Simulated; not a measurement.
```yaml
crystal:
  periodic: [false, false, false]
  atoms:
    - {symbol: C, position_ang: [0.281134, 0.973315, -0.197274]}
    - {symbol: C, position_ang: [0.281931, -0.426217, 0.158321]}
    - {symbol: O, position_ang: [1.362787, -0.852738, 0.458352]}
    - {symbol: O, position_ang: [-0.822881, -1.195767, 0.157709]}
    - {symbol: H, position_ang: [-0.093656, 1.095285, -1.215261]}
    - {symbol: H, position_ang: [-0.392140, 1.521871, 0.464102]}
    - {symbol: H, position_ang: [1.289502, 1.370427, -0.118955]}
    - {symbol: H, position_ang: [-0.541249, -2.079743, 0.432078]}
basis:
  gaussian: {orbitals: def2-TZVPP}
hamiltonian: {xc: pbe, dispersion: d4}
```

Geometry: moved along internal coordinates away from the minimum.

Work out the structure from the coordinates.

It has 8 atoms: 2 carbon, 4 hydrogen and 2 oxygen (C2H4O2). SMILES: `CC(=O)O`. It has no ring. Among its groups: carboxylic acid. Coordination: 1 C tetrahedral; 1 C trigonal planar; 1 O bent.

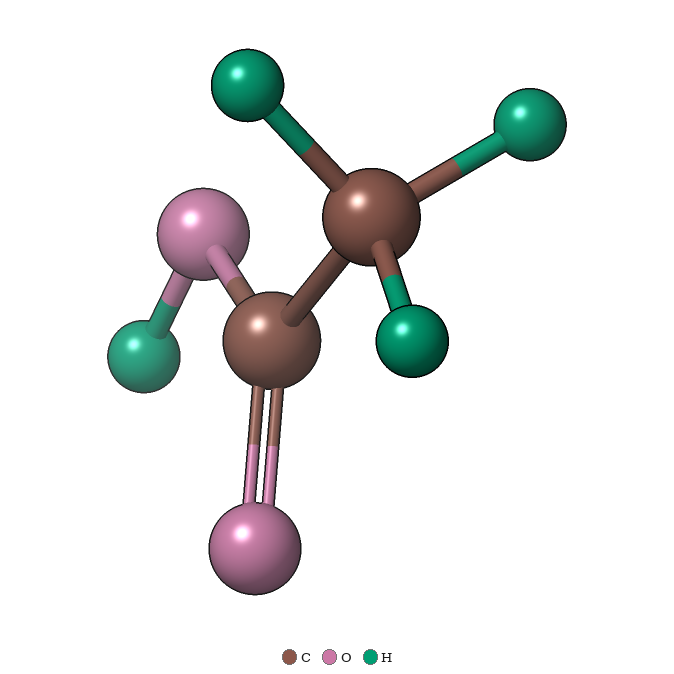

Source: calculation with the program.

The PBE-D4/def2-TZVPP run behind this (8 atoms in its input) took 1.4 s (wall time) on 4 threads (processor not recorded). The program was a development build.
